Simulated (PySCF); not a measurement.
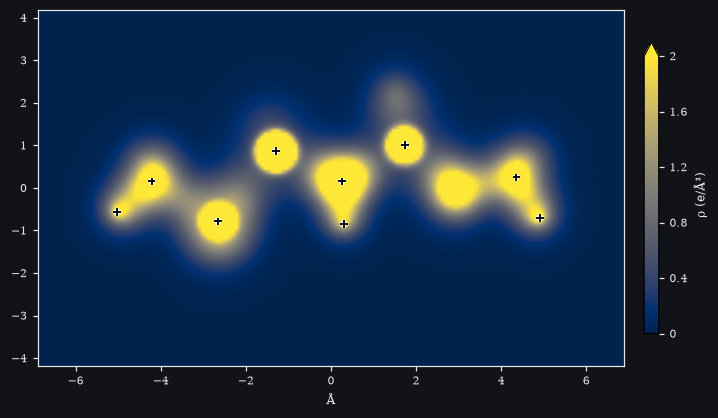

The electron density on a plane through atoms (crosses mark nuclei in the plane).

Level of theory: PBE0/pcSseg-1, SCF density, gas phase, non-relativistic in PySCF.

Candidates:
A. C5H13NO3Si
B. C5H15AlOS
C. C3H14N2SSi2 (SMILES CS[SiH2]N[SiH2]N(C)C)

Which candidate gave the map?

Answer. Candidate C: C3H14N2SSi2 on the plane of atoms S2, Si3 and N4, which holds C, S, Si, N and H. Si–N (1.71 Å): ρ is about 1.1 e/Å³ halfway. C–S (1.82 Å): ρ at the midpoint is about 1.2 e/Å³.

Cost: 3 timed runs behind this (PBE0/pcSseg-1 NMR shielding; inputs of 22 to 23 atoms) took 2.6 to 3.1 min of wall time each, on one thread of Intel Xeon at 2.5 GHz. The hosts were shared with other jobs.
